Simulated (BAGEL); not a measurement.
# BSiN2H5 (SMILES N[SiH]1BN1), step by step

Wanted: a single-point energy (HF/cc-pVDZ), then the energy (NEVPT2(2,2)/cc-pVDZ), then a single-point energy (CASPT2(2,2)/cc-pVDZ) of BSiN2H5. 

The results are computed with BAGEL 1.2.2.

2 further runs of the same task are left out: 2 set aside as unsound or not needed.

## 1. Starting point

BSiN2H5 has 9 atoms, charge 0, and is taken as a singlet. SMILES: `N[SiH]1BN1`. The N4–H9 distance was set to 2.325 Å, away from the relaxed value. At this shape a bond of the SMILES string is far longer than usual.

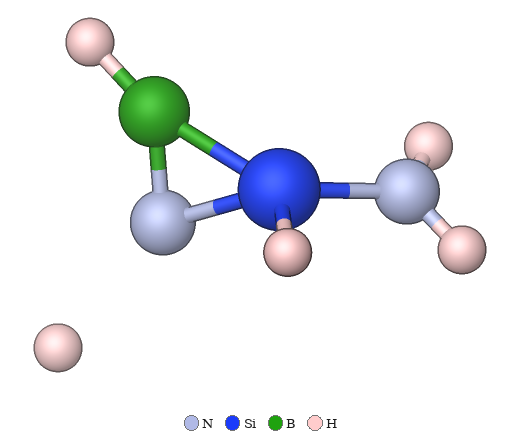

The structure, seen from a chosen angle (nitrogen light blue, silicon blue, boron green, hydrogen pink).

## 2. A single-point energy at HF/cc-pVDZ (density fitting with svp-jkfit) (run 1)

Contents of job.json:

```json
{ "bagel": [

{
  "title": "molecule",
  "basis": "cc-pvdz.json",
  "df_basis": "svp-jkfit",
  "angstrom": false,
  "geometry": [
    { "atom": "N", "xyz": [    -2.39301688,     3.59064971,     2.51147437 ] },
    { "atom": "Si", "xyz": [    -0.69849947,     0.92122259,     3.10163583 ] },
    { "atom": "B", "xyz": [    -1.62975650,    -2.48274108,     2.30738394 ] },
    { "atom": "N", "xyz": [     0.04151728,    -1.24648225,     0.70376235 ] },
    { "atom": "H", "xyz": [    -1.60594595,     5.32012706,     2.50145882 ] },
    { "atom": "H", "xyz": [    -4.13912382,     3.57024067,     1.76408768 ] },
    { "atom": "H", "xyz": [     1.53572373,     1.76290660,     4.56560666 ] },
    { "atom": "H", "xyz": [    -2.58860354,    -4.51722023,     2.31532079 ] },
    { "atom": "H", "xyz": [     2.14294943,    -2.28959217,    -3.01014474 ] }
  ]
},

{
  "title": "hf"
},

{
  "title": "print",
  "file": "orbitals.molden",
  "orbitals": true
}

]}
```

The basis set cc-pVDZ is read from a file made from the Basis Set Exchange's data (not shown).

The run is started by

```
$ BAGEL_NUM_THREADS=1 BAGEL job.json > job.out
```

Standard output:

```text
* using 1 threads per process

  ===============================================================
  ===============================================================

  *** Geometry ***

  { "atom" : "N", "xyz" : [     -2.393017,      3.590650,      2.511474 ] },
  { "atom" : "Si", "xyz" : [     -0.698499,      0.921223,      3.101636 ] },
  { "atom" : "B", "xyz" : [     -1.629757,     -2.482741,      2.307384 ] },
  { "atom" : "N", "xyz" : [      0.041517,     -1.246482,      0.703762 ] },
  { "atom" : "H", "xyz" : [     -1.605946,      5.320127,      2.501459 ] },
  { "atom" : "H", "xyz" : [     -4.139124,      3.570241,      1.764088 ] },
  { "atom" : "H", "xyz" : [      1.535724,      1.762907,      4.565607 ] },
  { "atom" : "H", "xyz" : [     -2.588604,     -4.517220,      2.315321 ] },
  { "atom" : "H", "xyz" : [      2.142949,     -2.289592,     -3.010145 ] },

  Number of auxiliary basis functions:      447

  Since a DF basis is specified, we compute 2- and 3-index integrals:
    o Being stored without compression. Storage requirement is 0.026 GB

  Number of basis functions:       85
  Number of electrons      :       38

    * METHOD: MOLECULE                             0.21

  *** RHF ***

  === Nuclear Repulsion ===
   146.2242891495

      * DIIS with orbital gradients will be used.

  === RHF iteration (cc-pvdz.json) ===
      0       -424.71933896          0.02381618           0.05
      1       -424.79042209          0.02716058           0.05
      2       -425.21973739          0.00335806           0.05
      3       -425.22611750          0.00180530           0.05
      4       -425.22824233          0.00038652           0.06
      5       -425.22840782          0.00015548           0.06
      6       -425.22843266          0.00007385           0.05
      7       -425.22844237          0.00003537           0.05
      8       -425.22844414          0.00001557           0.05
      9       -425.22844437          0.00000738           0.05
     10       -425.22844443          0.00000391           0.05
     11       -425.22844445          0.00000178           0.05
     12       -425.22844445          0.00000069           0.05
     13       -425.22844445          0.00000033           0.05
     14       -425.22844445          0.00000019           0.05
     15       -425.22844445          0.00000011           0.05
     16       -425.22844445          0.00000006           0.05
     17       -425.22844445          0.00000004           0.05
     18       -425.22844445          0.00000002           0.05
     19       -425.22844445          0.00000001           0.05
     20       -425.22844445          0.00000001           0.05
    * SCF iteration converged.

    * Permanent dipole moment:
           (    0.738999,    -0.895841,    -0.700799) a.u.

    * METHOD: HF                                   1.22

    * METHOD: PRINT                                0.03

  ===============================================================
```

Wall time 1.9 s (1 thread of AMD EPYC 7R43 (Zen 3), shared host); peak memory 0.15 GiB.

## 3. A single-point energy at NEVPT2(2,2)/cc-pVDZ (density fitting with svp-jkfit) (run 2)

Contents of input.json:

```json
{ "bagel": [

{
  "title": "molecule",
  "basis": "cc-pvdz.json",
  "df_basis": "svp-jkfit",
  "angstrom": false,
  "geometry": [
    { "atom": "N", "xyz": [ -2.39301688,  3.59064971,  2.51147437 ] },
    { "atom": "Si", "xyz": [ -0.69849947,  0.92122259,  3.10163583 ] },
    { "atom": "B", "xyz": [ -1.62975650, -2.48274108,  2.30738394 ] },
    { "atom": "N", "xyz": [  0.04151728, -1.24648225,  0.70376235 ] },
    { "atom": "H", "xyz": [ -1.60594595,  5.32012706,  2.50145882 ] },
    { "atom": "H", "xyz": [ -4.13912382,  3.57024067,  1.76408768 ] },
    { "atom": "H", "xyz": [  1.53572373,  1.76290660,  4.56560666 ] },
    { "atom": "H", "xyz": [ -2.58860354, -4.51722023,  2.31532079 ] },
    { "atom": "H", "xyz": [  2.14294943, -2.28959217, -3.01014474 ] }
  ]
},
{
  "title": "hf"
},
{
  "title": "nevpt2",
  "nstate": 1,
  "nact": 2,
  "nclosed": 18,
  "active": [19, 20],
  "maxiter": 200,
  "natocc": true,
  "ncore": 8
},
{
  "title": "print",
  "file": "orbitals.molden",
  "orbitals": true
}

]}
```

The basis set cc-pVDZ is read from a file made from the Basis Set Exchange's data (not shown).

The run is started by

```
$ BAGEL_NUM_THREADS=1 BAGEL input.json > input.out
```

Standard output:

```text
* using 1 threads per process

  ===============================================================
  ===============================================================

  *** Geometry ***

  { "atom" : "N", "xyz" : [     -2.393017,      3.590650,      2.511474 ] },
  { "atom" : "Si", "xyz" : [     -0.698499,      0.921223,      3.101636 ] },
  { "atom" : "B", "xyz" : [     -1.629757,     -2.482741,      2.307384 ] },
[... 5 lines of this table left out ...]
  { "atom" : "H", "xyz" : [      2.142949,     -2.289592,     -3.010145 ] },

  Number of auxiliary basis functions:      447

  Since a DF basis is specified, we compute 2- and 3-index integrals:
    o Being stored without compression. Storage requirement is 0.026 GB

  Number of basis functions:       85
  Number of electrons      :       38

    * METHOD: MOLECULE                             0.21

  *** RHF ***

  === Nuclear Repulsion ===
   146.2242891495

      * DIIS with orbital gradients will be used.

  === RHF iteration (cc-pvdz.json) ===
      0       -424.71933896          0.02381618           0.05
      1       -424.79042209          0.02716058           0.05
      2       -425.21973739          0.00335806           0.05
[... 17 lines of this table left out ...]
     20       -425.22844445          0.00000001           0.05
    * SCF iteration converged.

    * Permanent dipole moment:
           (    0.738999,    -0.895841,    -0.700799) a.u.

    * METHOD: HF                                   1.24

    * freezing 8 orbitals
  ---------------------------
      CASSCF calculation
  ---------------------------

    ==== Active orbitals : =====
         Orbital 19
         Orbital 20
    ============================

    * nstate   :      1
    * nclosed  :     18
    * nact     :      2
    * nvirt    :     65
  === CASSCF iteration (cc-pvdz.json) ===

    * Using the second-order algorithm

      0  0      -425.29315340     5.88e-03      0.01

      1  0      -425.32044540     1.67e-03      0.27
[... 15 lines of this table left out ...]
      9  0      -425.32193343     6.00e-09      0.19

    * Second-order optimization converged. *

     guess   0:   closed 1.                   open ..

  === FCI iteration ===

      0  0      -425.21961353     8.45e-02      0.00
      1  0      -425.32175185     4.02e-03      0.00
      2  0 *    -425.32193343     6.51e-16      0.00

     * ci vector, state   0, <S^2> = 0.0000
       2.     0.8554543898
       .2    -0.5178781584

  === DF-NEVPT2 calculation ===

    * 3-index integral transformation done
    * assembly done

      NEVPT2 correlation energy:   -0.5112737910      0.15

          (+0)     -0.4179357478
          (+0)'    -0.0149245860
          (+1)     -0.0333825582
          (+1)'    -0.0000000000
          (+2)     -0.0005073705
          (-1)     -0.0438323384
          (-1)'     0.0000000000
          (-2)     -0.0006911903

      NEVPT2 total energy:       -425.8332072202

    * METHOD: NEVPT2                               2.77

    * METHOD: PRINT                                0.03

  ===============================================================
```

It took 4.8 s on 1 thread of AMD EPYC 7R43 (Zen 3), shared host; peak memory 0.15 GiB.

## 4. The energy at CASPT2(2,2)/cc-pVDZ (density fitting with svp-jkfit) (run 3)

Contents of job.json:

```json
{ "bagel" : [

{
  "title" : "molecule",
  "basis" : "cc-pvdz.json",
  "df_basis" : "svp-jkfit",
  "geometry" : [
    { "atom" : "N", "xyz" : [ -2.39301688,  3.59064971,  2.51147437 ] },
    { "atom" : "Si", "xyz" : [ -0.69849947,  0.92122259,  3.10163583 ] },
    { "atom" : "B", "xyz" : [ -1.62975650, -2.48274108,  2.30738394 ] },
    { "atom" : "N", "xyz" : [  0.04151728, -1.24648225,  0.70376235 ] },
    { "atom" : "H", "xyz" : [ -1.60594595,  5.32012706,  2.50145882 ] },
    { "atom" : "H", "xyz" : [ -4.13912382,  3.57024067,  1.76408768 ] },
    { "atom" : "H", "xyz" : [  1.53572373,  1.76290660,  4.56560666 ] },
    { "atom" : "H", "xyz" : [ -2.58860354, -4.51722023,  2.31532079 ] },
    { "atom" : "H", "xyz" : [  2.14294943, -2.28959217, -3.01014474 ] }
  ]
},
{ "title" : "hf" },
{ "title" : "casscf", "nstate" : 1, "nact" : 2, "nclosed" : 18, "active" : [19, 20], "maxiter" : 200, "natocc" : true },
{ "title" : "print", "file" : "orbitals.molden", "orbitals" : true },
{ "title" : "smith", "method" : "caspt2", "ms" : true, "xms" : true, "sssr" : true, "shift" : 0.2, "shift_imag" : true, "ncore" : 8 }

]}
```

The basis set cc-pVDZ is read from a file made from the Basis Set Exchange's data (not shown).

The run is started by

```
$ BAGEL_NUM_THREADS=1 BAGEL job.json > job.out
```

Standard output:

```text
* using 1 threads per process

  ===============================================================
  ===============================================================

  *** Geometry ***

  { "atom" : "N", "xyz" : [     -2.393017,      3.590650,      2.511474 ] },
  { "atom" : "Si", "xyz" : [     -0.698499,      0.921223,      3.101636 ] },
  { "atom" : "B", "xyz" : [     -1.629757,     -2.482741,      2.307384 ] },
[... 5 lines of this table left out ...]
  { "atom" : "H", "xyz" : [      2.142949,     -2.289592,     -3.010145 ] },

  Number of auxiliary basis functions:      447

  Since a DF basis is specified, we compute 2- and 3-index integrals:
    o Being stored without compression. Storage requirement is 0.026 GB

  Number of basis functions:       85
  Number of electrons      :       38

    * METHOD: MOLECULE                             0.21

  *** RHF ***

  === Nuclear Repulsion ===
   146.2242891495

      * DIIS with orbital gradients will be used.

[... 6 lines left out ...]
    * SCF iteration converged.
[... 1 line left out ...]
    * Permanent dipole moment:
[... 27 lines left out ...]
    * Second-order optimization converged. *
[... 9 lines left out ...]
     * ci vector, state   0, <S^2> = 0.0000
[... 16 lines left out ...]
    * Zeroth order energy : state  0       -0.3886837967

    * CASPT2 iteration is performed using orthogonal basis

      -------------------------------------------  CASPT2 iteration  ---------------------------------------------------
       #      aibj      arbs      arbi      airj      risj      airs      arst      rist         Etot      error   time
      ------------------------------------------------------------------------------------------------------------------

       0  -0.41540  -0.00091  -0.04692  -0.03645  -0.00083  -0.01438  -0.00000  -0.00000   -0.5148998  0.0008250   0.08
       1  -0.41546  -0.00092  -0.04698  -0.03658  -0.00087  -0.01457  -0.00000  -0.00000   -0.5153823  0.0001288   0.06
       2  -0.41546  -0.00092  -0.04698  -0.03658  -0.00087  -0.01458  -0.00000  -0.00000   -0.5153949  0.0000218   0.06
       3  -0.41546  -0.00092  -0.04698  -0.03658  -0.00087  -0.01458  -0.00000  -0.00000   -0.5153953  0.0000036   0.06
       4  -0.41547  -0.00092  -0.04698  -0.03658  -0.00087  -0.01458   0.00000   0.00000   -0.5153953  0.0000005   0.06

      ------------------------------------------------------------------------------------------------------------------

    * CASPT2 energy : state  0     -425.8413637329
        w/o shift correction       -425.8373287481
        reference weight              0.8315843861

    * METHOD: SMITH                                0.51

  ===============================================================
```

Run time: 5.1 s. Hardware: 1 thread of AMD EPYC 7R43 (Zen 3), shared host; peak memory 0.16 GiB.

## 5. Summary of results

```
                                quantity          value
         run 1, HF/cc-pVDZ: total energy  -425.22844 Eh
        run 1, HF/cc-pVDZ: dipole moment         3.45 D
          run 1, HF/cc-pVDZ: HOMO energy       -7.74 eV
          run 1, HF/cc-pVDZ: LUMO energy       -0.84 eV
        run 1, HF/cc-pVDZ: HOMO–LUMO gap        6.91 eV
run 2, NEVPT2(2,2)/cc-pVDZ: total energy  -425.83321 Eh
run 3, CASPT2(2,2)/cc-pVDZ: total energy  -425.84136 Eh
```
